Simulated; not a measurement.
**Run report: GaH₂ClO, molecular dynamics (part 1 of 4)**

GaH₂ClO, computed with RKS B3LYP-D4/def2-mTZVP.

It belongs to a series of runs on one base structure; here: dynamics from the start.

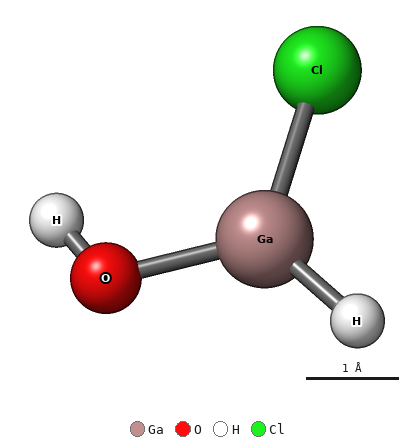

*The structure as given in the input (ball-and-stick view, seen at a tilt). Sticks mark near contacts.*

Bond lengths as drawn: Cl–Ga 2.17 Å, Ga–H 1.55 Å, Ga–O 1.78 Å and H–O 0.97 Å.

### Key numbers

```tsv
quantity	value
outcome	finished
mean temperature over the second half	211 K
trajectory	150 steps, 37.5 fs
ensemble	nvt_langevin
temperature in the input	300.0 K
time step	0.25 fs
potential energy (last step)	−66985.3586 eV
mean-field energy (last step)	−66985.2095 eV
largest force (length of the vector) (last step)	2.770 eV/Å
hardware	1 thread of AMD EPYC (Zen 3), 32 GiB of memory available, shared host
wall time	12 min
peak memory	0.19 GiB
```

### Notes

So short a trajectory is not equilibrated. The logged temperature at the start can lie below the typed one, since it is counted over all degrees of freedom.

### Input file
```yaml
crystal:
  periodic: [false, false, false]
  atoms:
    - { symbol: Ga, position_ang: [0.022715, -0.023944, -0.028719] }
    - { symbol: O, position_ang: [-0.040923, -0.12473, 1.751678] }
    - { symbol: H, position_ang: [-0.933903, -0.168036, 2.119854] }
    - { symbol: H, position_ang: [1.363031, 0.052574, -0.794005] }
    - { symbol: Cl, position_ang: [-1.900619, -0.017263, -1.036708] }
basis:
  gaussian: { orbitals: def2-mTZVP }
hamiltonian:
  xc: b3lyp
  dispersion: d4
md:
  timestep: 0.25
  n_steps: 150
  ensemble: nvt_langevin
  temperature: 300.0
  initial_velocities: maxwell_boltzmann
  seed: 976890
  friction: 0.02
  masses: [{ species: H, mass: 3.016 }]
```

Run as:
```bash
dft run input.yaml --threads 1 --pin off --max-ram 2048MiB --backend cpu --events-out ev --progress --plain --runs-dir out
```

### Output
```
Engine: dft, x86_64-unknown-linux-gnu
Functional definition: B3LYP
  parameter a0 = 0.2
  parameter ax = 0.72
  parameter ac = 0.81
  exchange = (1 - a0 - ax)*slater_x + ax*b88_x + a0*exact_x
  correlation = (1 - ac)*vwn_rpa_c + ac*lyp_c
867 factors; integrals over basis functions are off by at most 5.4e-4 eV
mean field evaluation 1: about -66978.3407 eV, gradient 6.7e1 eV
mean field evaluation 2: about -66928.7058 eV, gradient 1.6e2 eV
mean field evaluation 4: about -66985.0679 eV, gradient 1.3e1 eV
mean field evaluation 8: about -66985.3353 eV, gradient 2.1e-1 eV
mean field evaluation 16: about -66985.3354 eV, gradient 1.6e-5 eV
mean field -66985.33538519 eV, -2461.6656711146 hartree, gradient 1.6e-5 eV, S^2 0.000000; 0 other end points of the search recorded, 0 dependent functions left out
the calculation of the forces begins
reference -66985.33561362 eV, -2461.6656795095 hartree; 29, 29 occupied and 59, 59 virtual orbitals, 867 factors
md step     0: t =     0.00 fs  T =   240.0 K  F+E_penalty+E_count = -66985.48354010 eV  E_kin = 0.155112 eV  (27 SCF iters)
these checks for a lower state are left out or cut short: starts, cluster_reference, orbital_swaps, neighbouring_geometries, increment
867 factors; integrals over basis functions are off by at most 5.4e-4 eV
mean field -66985.33510784 eV, -2461.6656609224 hartree, gradient 2.4e-5 eV, S^2 0.000000; 0 other end points of the search recorded, 0 dependent functions left out
the calculation of the forces begins
reference -66985.33533622 eV, -2461.6656693150 hartree; 29, 29 occupied and 59, 59 virtual orbitals, 867 factors
md step     1: t =     0.25 fs  T =   235.3 K  F+E_penalty+E_count = -66985.48332286 eV  E_kin = 0.152063 eV  (23 SCF iters)
[... from here on the SCF iterations and repeated set-up lines of each step are left out, up to the last step ...]
md step     2: t =     0.50 fs  T =   258.4 K  F+E_penalty+E_count = -66985.48263808 eV  E_kin = 0.166978 eV  (23 SCF iters)
md step     3: t =     0.75 fs  T =   252.3 K  F+E_penalty+E_count = -66985.48144088 eV  E_kin = 0.163065 eV  (23 SCF iters)
md step     4: t =     1.00 fs  T =   217.7 K  F+E_penalty+E_count = -66985.47976359 eV  E_kin = 0.140707 eV  (23 SCF iters)
md step     5: t =     1.25 fs  T =   211.2 K  F+E_penalty+E_count = -66985.47774673 eV  E_kin = 0.136504 eV  (23 SCF iters)
md step     6: t =     1.50 fs  T =   208.8 K  F+E_penalty+E_count = -66985.47564320 eV  E_kin = 0.134952 eV  (23 SCF iters)
md step     7: t =     1.75 fs  T =   218.4 K  F+E_penalty+E_count = -66985.47339327 eV  E_kin = 0.141152 eV  (23 SCF iters)
md step     8: t =     2.00 fs  T =   221.4 K  F+E_penalty+E_count = -66985.47088350 eV  E_kin = 0.143110 eV  (23 SCF iters)
md step     9: t =     2.25 fs  T =   233.9 K  F+E_penalty+E_count = -66985.46835318 eV  E_kin = 0.151142 eV  (23 SCF iters)
md step    10: t =     2.50 fs  T =   230.5 K  F+E_penalty+E_count = -66985.46618759 eV  E_kin = 0.148967 eV  (23 SCF iters)
md step    11: t =     2.75 fs  T =   216.1 K  F+E_penalty+E_count = -66985.46441014 eV  E_kin = 0.139668 eV  (21 SCF iters)
md step    12: t =     3.00 fs  T =   224.6 K  F+E_penalty+E_count = -66985.46260463 eV  E_kin = 0.145178 eV  (20 SCF iters)
md step    13: t =     3.25 fs  T =   228.7 K  F+E_penalty+E_count = -66985.46107153 eV  E_kin = 0.147807 eV  (20 SCF iters)
md step    14: t =     3.50 fs  T =   224.1 K  F+E_penalty+E_count = -66985.46020407 eV  E_kin = 0.144810 eV  (20 SCF iters)
md step    15: t =     3.75 fs  T =   204.5 K  F+E_penalty+E_count = -66985.45966618 eV  E_kin = 0.132176 eV  (20 SCF iters)
md step    16: t =     4.00 fs  T =   183.3 K  F+E_penalty+E_count = -66985.45927901 eV  E_kin = 0.118445 eV  (20 SCF iters)
md step    17: t =     4.25 fs  T =   179.9 K  F+E_penalty+E_count = -66985.45941402 eV  E_kin = 0.116244 eV  (22 SCF iters)
md step    18: t =     4.50 fs  T =   182.3 K  F+E_penalty+E_count = -66985.45998193 eV  E_kin = 0.117844 eV  (23 SCF iters)
md step    19: t =     4.75 fs  T =   176.0 K  F+E_penalty+E_count = -66985.46069277 eV  E_kin = 0.113772 eV  (23 SCF iters)
md step    20: t =     5.00 fs  T =   181.2 K  F+E_penalty+E_count = -66985.46114784 eV  E_kin = 0.117108 eV  (23 SCF iters)
md step    21: t =     5.25 fs  T =   196.7 K  F+E_penalty+E_count = -66985.46128136 eV  E_kin = 0.127111 eV  (23 SCF iters)
md step    22: t =     5.50 fs  T =   202.0 K  F+E_penalty+E_count = -66985.46121112 eV  E_kin = 0.130535 eV  (23 SCF iters)
md step    23: t =     5.75 fs  T =   201.1 K  F+E_penalty+E_count = -66985.46094848 eV  E_kin = 0.129997 eV  (23 SCF iters)
md step    24: t =     6.00 fs  T =   181.9 K  F+E_penalty+E_count = -66985.46034554 eV  E_kin = 0.117594 eV  (27 SCF iters)
md step    25: t =     6.25 fs  T =   163.4 K  F+E_penalty+E_count = -66985.45934445 eV  E_kin = 0.105583 eV  (23 SCF iters)
md step    26: t =     6.50 fs  T =   158.9 K  F+E_penalty+E_count = -66985.45822397 eV  E_kin = 0.102722 eV  (22 SCF iters)
md step    27: t =     6.75 fs  T =   147.2 K  F+E_penalty+E_count = -66985.45698566 eV  E_kin = 0.095157 eV  (23 SCF iters)
md step    28: t =     7.00 fs  T =   129.6 K  F+E_penalty+E_count = -66985.45583498 eV  E_kin = 0.083778 eV  (22 SCF iters)
md step    29: t =     7.25 fs  T =   141.6 K  F+E_penalty+E_count = -66985.45483107 eV  E_kin = 0.091484 eV  (22 SCF iters)
md step    30: t =     7.50 fs  T =   130.6 K  F+E_penalty+E_count = -66985.45376197 eV  E_kin = 0.084418 eV  (22 SCF iters)
md step    31: t =     7.75 fs  T =   130.4 K  F+E_penalty+E_count = -66985.45248555 eV  E_kin = 0.084266 eV  (22 SCF iters)
md step    32: t =     8.00 fs  T =   127.6 K  F+E_penalty+E_count = -66985.45114871 eV  E_kin = 0.082475 eV  (22 SCF iters)
md step    33: t =     8.25 fs  T =   135.7 K  F+E_penalty+E_count = -66985.45020098 eV  E_kin = 0.087700 eV  (22 SCF iters)
md step    34: t =     8.50 fs  T =   126.7 K  F+E_penalty+E_count = -66985.44961951 eV  E_kin = 0.081867 eV  (21 SCF iters)
md step    35: t =     8.75 fs  T =   108.5 K  F+E_penalty+E_count = -66985.44909757 eV  E_kin = 0.070102 eV  (19 SCF iters)
md step    36: t =     9.00 fs  T =   115.9 K  F+E_penalty+E_count = -66985.44859559 eV  E_kin = 0.074925 eV  (20 SCF iters)
md step    37: t =     9.25 fs  T =   124.0 K  F+E_penalty+E_count = -66985.44806212 eV  E_kin = 0.080157 eV  (20 SCF iters)
md step    38: t =     9.50 fs  T =   128.1 K  F+E_penalty+E_count = -66985.44750100 eV  E_kin = 0.082763 eV  (22 SCF iters)
md step    39: t =     9.75 fs  T =   127.4 K  F+E_penalty+E_count = -66985.44692204 eV  E_kin = 0.082363 eV  (23 SCF iters)
md step    40: t =    10.00 fs  T =   141.3 K  F+E_penalty+E_count = -66985.44622947 eV  E_kin = 0.091299 eV  (22 SCF iters)
md step    41: t =    10.25 fs  T =   156.0 K  F+E_penalty+E_count = -66985.44543858 eV  E_kin = 0.100823 eV  (22 SCF iters)
md step    42: t =    10.50 fs  T =   186.1 K  F+E_penalty+E_count = -66985.44469553 eV  E_kin = 0.120251 eV  (23 SCF iters)
md step    43: t =    10.75 fs  T =   210.4 K  F+E_penalty+E_count = -66985.44413236 eV  E_kin = 0.135988 eV  (23 SCF iters)
md step    44: t =    11.00 fs  T =   230.4 K  F+E_penalty+E_count = -66985.44372308 eV  E_kin = 0.148881 eV  (23 SCF iters)
md step    45: t =    11.25 fs  T =   221.4 K  F+E_penalty+E_count = -66985.44343323 eV  E_kin = 0.143085 eV  (23 SCF iters)
md step    46: t =    11.50 fs  T =   211.9 K  F+E_penalty+E_count = -66985.44316264 eV  E_kin = 0.136930 eV  (23 SCF iters)
md step    47: t =    11.75 fs  T =   204.9 K  F+E_penalty+E_count = -66985.44301109 eV  E_kin = 0.132429 eV  (20 SCF iters)
md step    48: t =    12.00 fs  T =   194.8 K  F+E_penalty+E_count = -66985.44313400 eV  E_kin = 0.125930 eV  (20 SCF iters)
md step    49: t =    12.25 fs  T =   178.2 K  F+E_penalty+E_count = -66985.44359792 eV  E_kin = 0.115153 eV  (27 SCF iters)
md step    50: t =    12.50 fs  T =   164.4 K  F+E_penalty+E_count = -66985.44447491 eV  E_kin = 0.106264 eV  (20 SCF iters)
md step    51: t =    12.75 fs  T =   179.5 K  F+E_penalty+E_count = -66985.44557146 eV  E_kin = 0.115984 eV  (23 SCF iters)
md step    52: t =    13.00 fs  T =   173.8 K  F+E_penalty+E_count = -66985.44654726 eV  E_kin = 0.112352 eV  (23 SCF iters)
md step    53: t =    13.25 fs  T =   169.9 K  F+E_penalty+E_count = -66985.44717702 eV  E_kin = 0.109789 eV  (20 SCF iters)
md step    54: t =    13.50 fs  T =   171.3 K  F+E_penalty+E_count = -66985.44764579 eV  E_kin = 0.110683 eV  (20 SCF iters)
md step    55: t =    13.75 fs  T =   165.8 K  F+E_penalty+E_count = -66985.44797426 eV  E_kin = 0.107129 eV  (20 SCF iters)
md step    56: t =    14.00 fs  T =   164.4 K  F+E_penalty+E_count = -66985.44814162 eV  E_kin = 0.106274 eV  (20 SCF iters)
md step    57: t =    14.25 fs  T =   171.7 K  F+E_penalty+E_count = -66985.44810643 eV  E_kin = 0.110989 eV  (20 SCF iters)
md step    58: t =    14.50 fs  T =   174.7 K  F+E_penalty+E_count = -66985.44806717 eV  E_kin = 0.112881 eV  (20 SCF iters)
md step    59: t =    14.75 fs  T =   172.9 K  F+E_penalty+E_count = -66985.44809416 eV  E_kin = 0.111751 eV  (23 SCF iters)
md step    60: t =    15.00 fs  T =   187.1 K  F+E_penalty+E_count = -66985.44782761 eV  E_kin = 0.120896 eV  (23 SCF iters)
md step    61: t =    15.25 fs  T =   198.3 K  F+E_penalty+E_count = -66985.44707822 eV  E_kin = 0.128136 eV  (23 SCF iters)
md step    62: t =    15.50 fs  T =   206.3 K  F+E_penalty+E_count = -66985.44582048 eV  E_kin = 0.133361 eV  (21 SCF iters)
md step    63: t =    15.75 fs  T =   198.7 K  F+E_penalty+E_count = -66985.44419062 eV  E_kin = 0.128416 eV  (20 SCF iters)
md step    64: t =    16.00 fs  T =   216.1 K  F+E_penalty+E_count = -66985.44226611 eV  E_kin = 0.139679 eV  (23 SCF iters)
md step    65: t =    16.25 fs  T =   217.8 K  F+E_penalty+E_count = -66985.44014541 eV  E_kin = 0.140775 eV  (20 SCF iters)
md step    66: t =    16.50 fs  T =   200.9 K  F+E_penalty+E_count = -66985.43796289 eV  E_kin = 0.129849 eV  (23 SCF iters)
md step    67: t =    16.75 fs  T =   191.9 K  F+E_penalty+E_count = -66985.43560632 eV  E_kin = 0.124003 eV  (23 SCF iters)
md step    68: t =    17.00 fs  T =   227.5 K  F+E_penalty+E_count = -66985.43292590 eV  E_kin = 0.147033 eV  (23 SCF iters)
md step    69: t =    17.25 fs  T =   238.1 K  F+E_penalty+E_count = -66985.42984566 eV  E_kin = 0.153893 eV  (23 SCF iters)
md step    70: t =    17.50 fs  T =   206.1 K  F+E_penalty+E_count = -66985.42689149 eV  E_kin = 0.133199 eV  (23 SCF iters)
md step    71: t =    17.75 fs  T =   176.8 K  F+E_penalty+E_count = -66985.42450105 eV  E_kin = 0.114258 eV  (23 SCF iters)
md step    72: t =    18.00 fs  T =   185.1 K  F+E_penalty+E_count = -66985.42200761 eV  E_kin = 0.119657 eV  (23 SCF iters)
md step    73: t =    18.25 fs  T =   186.1 K  F+E_penalty+E_count = -66985.41898917 eV  E_kin = 0.120307 eV  (23 SCF iters)
md step    74: t =    18.50 fs  T =   181.8 K  F+E_penalty+E_count = -66985.41589993 eV  E_kin = 0.117489 eV  (27 SCF iters)
md step    75: t =    18.75 fs  T =   185.9 K  F+E_penalty+E_count = -66985.41289304 eV  E_kin = 0.120144 eV  (23 SCF iters)
md step    76: t =    19.00 fs  T =   184.7 K  F+E_penalty+E_count = -66985.40975589 eV  E_kin = 0.119383 eV  (23 SCF iters)
md step    77: t =    19.25 fs  T =   172.8 K  F+E_penalty+E_count = -66985.40670637 eV  E_kin = 0.111679 eV  (23 SCF iters)
md step    78: t =    19.50 fs  T =   174.4 K  F+E_penalty+E_count = -66985.40386275 eV  E_kin = 0.112723 eV  (24 SCF iters)
md step    79: t =    19.75 fs  T =   165.8 K  F+E_penalty+E_count = -66985.40109054 eV  E_kin = 0.107130 eV  (23 SCF iters)
md step    80: t =    20.00 fs  T =   178.7 K  F+E_penalty+E_count = -66985.39826047 eV  E_kin = 0.115515 eV  (23 SCF iters)
md step    81: t =    20.25 fs  T =   170.7 K  F+E_penalty+E_count = -66985.39560577 eV  E_kin = 0.110349 eV  (23 SCF iters)
md step    82: t =    20.50 fs  T =   165.4 K  F+E_penalty+E_count = -66985.39307374 eV  E_kin = 0.106929 eV  (23 SCF iters)
md step    83: t =    20.75 fs  T =   179.0 K  F+E_penalty+E_count = -66985.39047951 eV  E_kin = 0.115703 eV  (23 SCF iters)
md step    84: t =    21.00 fs  T =   165.4 K  F+E_penalty+E_count = -66985.38801157 eV  E_kin = 0.106890 eV  (23 SCF iters)
md step    85: t =    21.25 fs  T =   183.7 K  F+E_penalty+E_count = -66985.38554350 eV  E_kin = 0.118704 eV  (23 SCF iters)
md step    86: t =    21.50 fs  T =   178.1 K  F+E_penalty+E_count = -66985.38337451 eV  E_kin = 0.115089 eV  (22 SCF iters)
md step    87: t =    21.75 fs  T =   175.9 K  F+E_penalty+E_count = -66985.38167839 eV  E_kin = 0.113663 eV  (20 SCF iters)
md step    88: t =    22.00 fs  T =   177.6 K  F+E_penalty+E_count = -66985.38049765 eV  E_kin = 0.114807 eV  (20 SCF iters)
md step    89: t =    22.25 fs  T =   183.4 K  F+E_penalty+E_count = -66985.37970389 eV  E_kin = 0.118521 eV  (20 SCF iters)
md step    90: t =    22.50 fs  T =   196.1 K  F+E_penalty+E_count = -66985.37860334 eV  E_kin = 0.126709 eV  (20 SCF iters)
md step    91: t =    22.75 fs  T =   187.4 K  F+E_penalty+E_count = -66985.37740391 eV  E_kin = 0.121145 eV  (23 SCF iters)
md step    92: t =    23.00 fs  T =   181.4 K  F+E_penalty+E_count = -66985.37661542 eV  E_kin = 0.117252 eV  (19 SCF iters)
md step    93: t =    23.25 fs  T =   172.7 K  F+E_penalty+E_count = -66985.37580234 eV  E_kin = 0.111619 eV  (22 SCF iters)
md step    94: t =    23.50 fs  T =   161.5 K  F+E_penalty+E_count = -66985.37496170 eV  E_kin = 0.104402 eV  (23 SCF iters)
md step    95: t =    23.75 fs  T =   155.1 K  F+E_penalty+E_count = -66985.37463200 eV  E_kin = 0.100259 eV  (23 SCF iters)
md step    96: t =    24.00 fs  T =   163.2 K  F+E_penalty+E_count = -66985.37487525 eV  E_kin = 0.105493 eV  (20 SCF iters)
md step    97: t =    24.25 fs  T =   169.1 K  F+E_penalty+E_count = -66985.37546616 eV  E_kin = 0.109265 eV  (20 SCF iters)
md step    98: t =    24.50 fs  T =   170.2 K  F+E_penalty+E_count = -66985.37628024 eV  E_kin = 0.109989 eV  (20 SCF iters)
md step    99: t =    24.75 fs  T =   181.1 K  F+E_penalty+E_count = -66985.37757687 eV  E_kin = 0.117048 eV  (27 SCF iters)
md step   100: t =    25.00 fs  T =   168.5 K  F+E_penalty+E_count = -66985.37940319 eV  E_kin = 0.108929 eV  (20 SCF iters)
md step   101: t =    25.25 fs  T =   167.3 K  F+E_penalty+E_count = -66985.38177604 eV  E_kin = 0.108095 eV  (20 SCF iters)
md step   102: t =    25.50 fs  T =   186.6 K  F+E_penalty+E_count = -66985.38533718 eV  E_kin = 0.120625 eV  (23 SCF iters)
md step   103: t =    25.75 fs  T =   174.5 K  F+E_penalty+E_count = -66985.38961605 eV  E_kin = 0.112757 eV  (23 SCF iters)
md step   104: t =    26.00 fs  T =   199.2 K  F+E_penalty+E_count = -66985.39388504 eV  E_kin = 0.128729 eV  (23 SCF iters)
md step   105: t =    26.25 fs  T =   222.1 K  F+E_penalty+E_count = -66985.39834298 eV  E_kin = 0.143522 eV  (23 SCF iters)
md step   106: t =    26.50 fs  T =   221.6 K  F+E_penalty+E_count = -66985.40329434 eV  E_kin = 0.143201 eV  (23 SCF iters)
md step   107: t =    26.75 fs  T =   210.7 K  F+E_penalty+E_count = -66985.40810764 eV  E_kin = 0.136205 eV  (23 SCF iters)
md step   108: t =    27.00 fs  T =   216.8 K  F+E_penalty+E_count = -66985.41238112 eV  E_kin = 0.140105 eV  (23 SCF iters)
md step   109: t =    27.25 fs  T =   220.0 K  F+E_penalty+E_count = -66985.41628949 eV  E_kin = 0.142162 eV  (23 SCF iters)
md step   110: t =    27.50 fs  T =   221.8 K  F+E_penalty+E_count = -66985.41962419 eV  E_kin = 0.143323 eV  (23 SCF iters)
md step   111: t =    27.75 fs  T =   247.7 K  F+E_penalty+E_count = -66985.42229166 eV  E_kin = 0.160081 eV  (23 SCF iters)
md step   112: t =    28.00 fs  T =   263.8 K  F+E_penalty+E_count = -66985.42414503 eV  E_kin = 0.170504 eV  (23 SCF iters)
md step   113: t =    28.25 fs  T =   252.0 K  F+E_penalty+E_count = -66985.42512563 eV  E_kin = 0.162872 eV  (24 SCF iters)
md step   114: t =    28.50 fs  T =   265.8 K  F+E_penalty+E_count = -66985.42519094 eV  E_kin = 0.171787 eV  (23 SCF iters)
md step   115: t =    28.75 fs  T =   263.4 K  F+E_penalty+E_count = -66985.42428996 eV  E_kin = 0.170216 eV  (23 SCF iters)
md step   116: t =    29.00 fs  T =   267.5 K  F+E_penalty+E_count = -66985.42277491 eV  E_kin = 0.172855 eV  (23 SCF iters)
md step   117: t =    29.25 fs  T =   270.6 K  F+E_penalty+E_count = -66985.42093059 eV  E_kin = 0.174866 eV  (23 SCF iters)
md step   118: t =    29.50 fs  T =   275.7 K  F+E_penalty+E_count = -66985.41834686 eV  E_kin = 0.178206 eV  (23 SCF iters)
md step   119: t =    29.75 fs  T =   292.1 K  F+E_penalty+E_count = -66985.41496808 eV  E_kin = 0.188791 eV  (23 SCF iters)
md step   120: t =    30.00 fs  T =   256.7 K  F+E_penalty+E_count = -66985.41123879 eV  E_kin = 0.165890 eV  (23 SCF iters)
md step   121: t =    30.25 fs  T =   226.8 K  F+E_penalty+E_count = -66985.40738625 eV  E_kin = 0.146564 eV  (23 SCF iters)
md step   122: t =    30.50 fs  T =   210.8 K  F+E_penalty+E_count = -66985.40353774 eV  E_kin = 0.136234 eV  (23 SCF iters)
md step   123: t =    30.75 fs  T =   188.6 K  F+E_penalty+E_count = -66985.39984168 eV  E_kin = 0.121904 eV  (28 SCF iters)
md step   124: t =    31.00 fs  T =   180.2 K  F+E_penalty+E_count = -66985.39625925 eV  E_kin = 0.116453 eV  (23 SCF iters)
md step   125: t =    31.25 fs  T =   175.9 K  F+E_penalty+E_count = -66985.39326274 eV  E_kin = 0.113687 eV  (23 SCF iters)
md step   126: t =    31.50 fs  T =   182.8 K  F+E_penalty+E_count = -66985.39093815 eV  E_kin = 0.118160 eV  (20 SCF iters)
md step   127: t =    31.75 fs  T =   182.4 K  F+E_penalty+E_count = -66985.38830094 eV  E_kin = 0.117858 eV  (20 SCF iters)
md step   128: t =    32.00 fs  T =   174.9 K  F+E_penalty+E_count = -66985.38568664 eV  E_kin = 0.113055 eV  (20 SCF iters)
md step   129: t =    32.25 fs  T =   169.0 K  F+E_penalty+E_count = -66985.38420619 eV  E_kin = 0.109213 eV  (20 SCF iters)
md step   130: t =    32.50 fs  T =   156.2 K  F+E_penalty+E_count = -66985.38364751 eV  E_kin = 0.100980 eV  (20 SCF iters)
md step   131: t =    32.75 fs  T =   167.7 K  F+E_penalty+E_count = -66985.38353042 eV  E_kin = 0.108361 eV  (23 SCF iters)
md step   132: t =    33.00 fs  T =   169.4 K  F+E_penalty+E_count = -66985.38385091 eV  E_kin = 0.109490 eV  (23 SCF iters)
md step   133: t =    33.25 fs  T =   190.1 K  F+E_penalty+E_count = -66985.38506071 eV  E_kin = 0.122852 eV  (25 SCF iters)
md step   134: t =    33.50 fs  T =   215.2 K  F+E_penalty+E_count = -66985.38743738 eV  E_kin = 0.139099 eV  (24 SCF iters)
md step   135: t =    33.75 fs  T =   240.3 K  F+E_penalty+E_count = -66985.39048624 eV  E_kin = 0.155290 eV  (25 SCF iters)
md step   136: t =    34.00 fs  T =   238.4 K  F+E_penalty+E_count = -66985.39357748 eV  E_kin = 0.154054 eV  (23 SCF iters)
md step   137: t =    34.25 fs  T =   236.4 K  F+E_penalty+E_count = -66985.39614054 eV  E_kin = 0.152778 eV  (23 SCF iters)
md step   138: t =    34.50 fs  T =   244.7 K  F+E_penalty+E_count = -66985.39795345 eV  E_kin = 0.158158 eV  (23 SCF iters)
md step   139: t =    34.75 fs  T =   264.9 K  F+E_penalty+E_count = -66985.39908938 eV  E_kin = 0.171187 eV  (23 SCF iters)
md step   140: t =    35.00 fs  T =   255.9 K  F+E_penalty+E_count = -66985.39966202 eV  E_kin = 0.165387 eV  (23 SCF iters)
md step   141: t =    35.25 fs  T =   271.2 K  F+E_penalty+E_count = -66985.39985623 eV  E_kin = 0.175250 eV  (23 SCF iters)
md step   142: t =    35.50 fs  T =   266.5 K  F+E_penalty+E_count = -66985.39957047 eV  E_kin = 0.172224 eV  (24 SCF iters)
md step   143: t =    35.75 fs  T =   291.7 K  F+E_penalty+E_count = -66985.39824758 eV  E_kin = 0.188513 eV  (24 SCF iters)
md step   144: t =    36.00 fs  T =   295.7 K  F+E_penalty+E_count = -66985.39566283 eV  E_kin = 0.191086 eV  (25 SCF iters)
md step   145: t =    36.25 fs  T =   295.0 K  F+E_penalty+E_count = -66985.39160994 eV  E_kin = 0.190635 eV  (24 SCF iters)
md step   146: t =    36.50 fs  T =   273.7 K  F+E_penalty+E_count = -66985.38615479 eV  E_kin = 0.176883 eV  (24 SCF iters)
md step   147: t =    36.75 fs  T =   283.3 K  F+E_penalty+E_count = -66985.37961331 eV  E_kin = 0.183074 eV  (24 SCF iters)
md step   148: t =    37.00 fs  T =   251.5 K  F+E_penalty+E_count = -66985.37245806 eV  E_kin = 0.162569 eV  (27 SCF iters)
```
